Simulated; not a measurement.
# NiTe2 monolayer (1T): vibrational entropy S against temperature, fitted and tested on a withheld row

System: NiTe2 monolayer (1T), 1 Ni and 2 Te in the cell. Cell as run: a = 3.644, b = 3.644, c = 30.424 Å, angles 90.0, 90.0, 120.0°, 3 atoms. From the study “NiTe2 monolayer (1T): phonons and vibrational spectra”.

Method: DFT LDA, scalar-relativistic, plane waves, PAW. Settings shared by all rows: cutoff 420 eV, 15×15×1 k-mesh, 3×3×1 q-mesh, Methfessel-Paxton occupations, smearing width 0.15 eV. This run has no spin polarisation, although Ni can carry a moment. Values taken over the cell's volume include its vacuum. The program's warnings: eigensolver not converged and symmetry narrowed by fft grid. The phonon runs are without spin polarisation, although Ni often carries a moment. In a sheet or slab the interpolated bending branch near Γ is rough, since the rotational sum rule isn't imposed. Spin-orbit coupling is left out, which can matter for the heavy elements here. A phonon run warned that its eigensolver left some bands unconverged in a pass. The starting cell was built on a prototype and not taken from a measurement. These are harmonic frequencies at zero temperature: anharmonic shifts, linewidths and thermal expansion are left out.

Harmonic thermodynamic functions per atom, from the density of states. Interpolated from a 3×3×1 q mesh.

Computed values, one withheld:

```csv
temperature (K),vibrational entropy S (J/mol-atom/K)
0,0.00
100,16.33
200,30.45
300,39.85
400,?
500,52.21
600,56.69
700,60.49
800,63.79
900,66.71
1000,69.32
```

**Question.** Choose a law, fit it, and give the withheld vibrational entropy S (temperature = 400 K).

**Law.** At high temperature the harmonic entropy is S = 3R [ln(T/θ₀) + 1] + b/T², with kθ₀ the geometric mean of ħω, so S − 3R ln T is a straight line in 1/T² (3R = 24.943 J/(mol K), T in K). Only rows from 300 K up are used. In symbols, S − 3R ln T = c0 + c1 (10⁴/T²), with vibrational entropy S in J/mol-atom/K.

**Fit.** Least squares on 7 rows: the means are 0.0338953 for 10⁴/T² and -102.844 for S − 3R ln T; the sums about the means are Sxx = 0.00758787 and Sxy = 0.0417996. So c1 = Sxy/Sxx = 5.5087 and c0 = -102.844 − c1 × 0.0338953 = -103.031.

```csv
temperature (K),10⁴/T²,S − 3R ln T,computed,fit,computed − fit
300,0.11111,-102.4217,39.85,39.853,-0.003
500,0.04,-102.8035,52.21,52.203,0.007
600,0.027778,-102.8712,56.69,56.683,0.007
700,0.020408,-102.9162,60.49,60.488,0.002
800,0.015625,-102.9469,63.79,63.792,-0.002
900,0.012346,-102.9649,66.71,66.712,-0.002
1000,0.01,-102.9829,69.32,69.327,-0.007
```

The intercept is 3R (1 − ln θ₀), so θ₀ = exp(1 − c0/3R) = 169 K, or 118 cm⁻¹.

**Prediction.** At temperature = 400 K, 10⁴/T² = 0.0625, the fit gives S − 3R ln T = -102.6867, so the law predicts 46.761 J/mol-atom/K. The computed value is 46.77 J/mol-atom/K, 0.009 above the prediction (under 0.1 % of it). The row lies between fitted rows, so this is an interpolation.

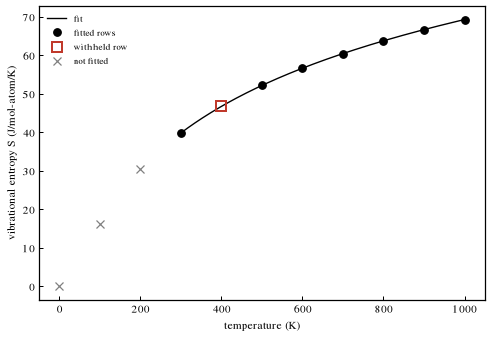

The rows, the fitted law and the withheld row.

The run (DFPT phonons, LDA, NiTe2, 3 atoms, k-mesh 15×15×1, cutoff 420 eV, q-mesh 3×3×1) took 5.2 min on 8 threads of Arm Neoverse V2, shared host.

[Logs are printed without paths, hosts, clocks, repeated set-up lines and the standing remarks that a program may print on its own settings, such as how far it seeks lower states.]

[Hosts, paths, dates, database ids (printed as entryN), source tags and the programs' standing remarks are cut or masked in the printed files.]
